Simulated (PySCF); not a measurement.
**HgF (charge +1): density, localisation and related maps**

```xyz
2

Hg    0.0000    0.0000   -0.1669
F     0.0000    0.0000    1.7741
```

Core potentials replace the inner electrons of Hg.

Level of theory: PBE0/def2-SVPD, non-relativistic Hamiltonian with scalar-relativistic core potentials where named, at a bond length of 1.941 Å (PySCF).

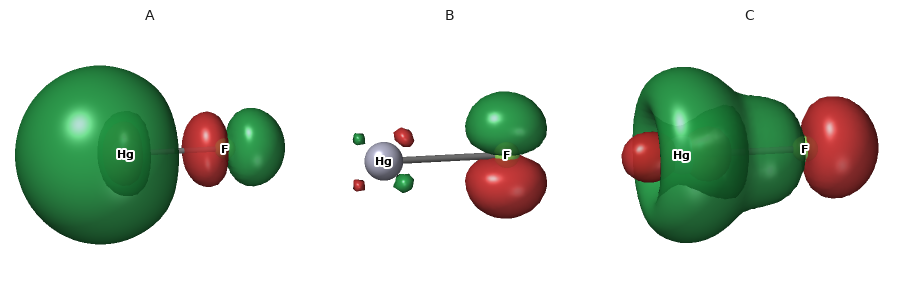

Figure 1. Three frontier orbitals, each drawn at the value that holds 80 % of its norm (green and red are the two phases), in no order; of a degenerate pair one member is drawn.

Q: Name the orbitals and rank them from lowest to highest energy.

A: Orbital C: σ, occupied, −18.02 eV; shared between the atoms (Hg 50 %, F 50 %).
Orbital B: π, occupied, −17.32 eV; mainly on F (95 %).
Orbital A: σ, empty, −12.48 eV; mainly on Hg (80 %).

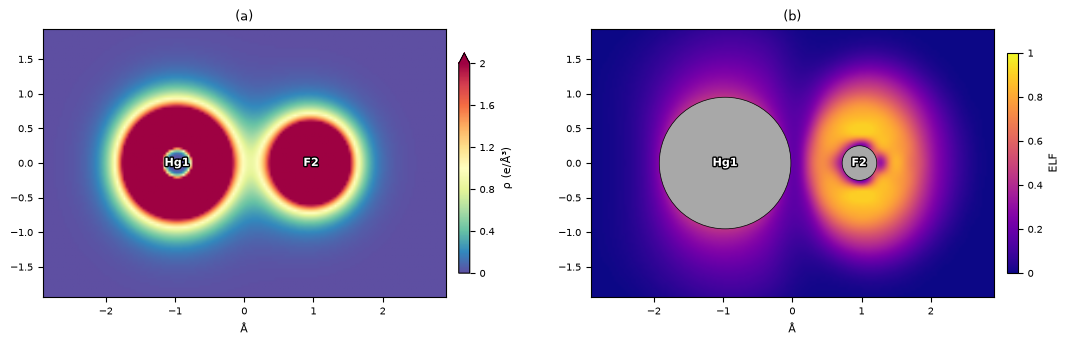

Figure 2. (a) electron density; (b) ELF on a plane that holds the molecular axis. Grey discs cover the atomic cores in the ELF map.

Q: What does the map show?

A: The plane passes through Hg and F nuclei. Hg–F (1.94 Å): ρ is about 0.97 e/Å³ halfway, with its minimum of 0.85 e/Å³ about 1.1 Å from Hg; the ELF peaks at about 0.70 in the valence shell of F, 0.5 Å from its nucleus, and drops to about 0.20 between the two atoms. The ELF also peaks beside F2, away from the bonds: lone-pair regions.

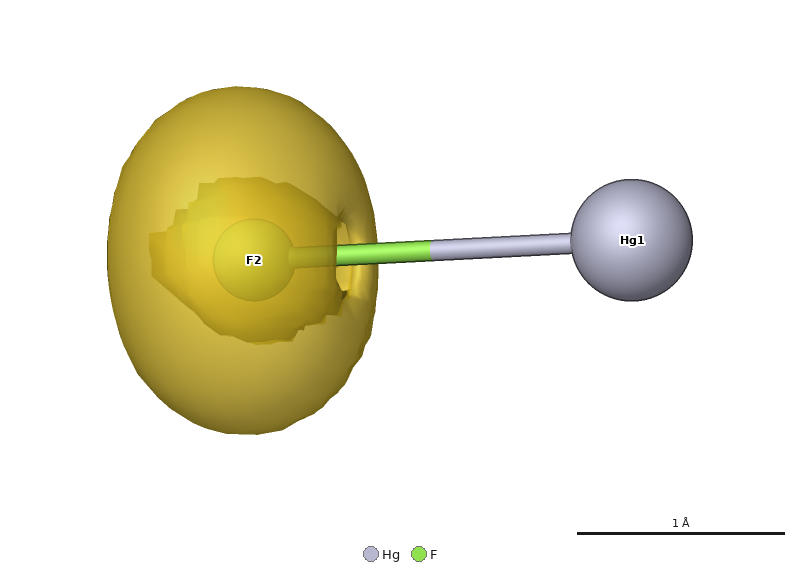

Figure 3. Isosurface of the electron localisation function at 0.75 (yellow), seen from one side. Core shells and regions of very low density are left out.

Q: Identify the bonds, lone pairs and shells in this picture.

A: At this value the surface marks out one region wrapped around F (its valence shell).
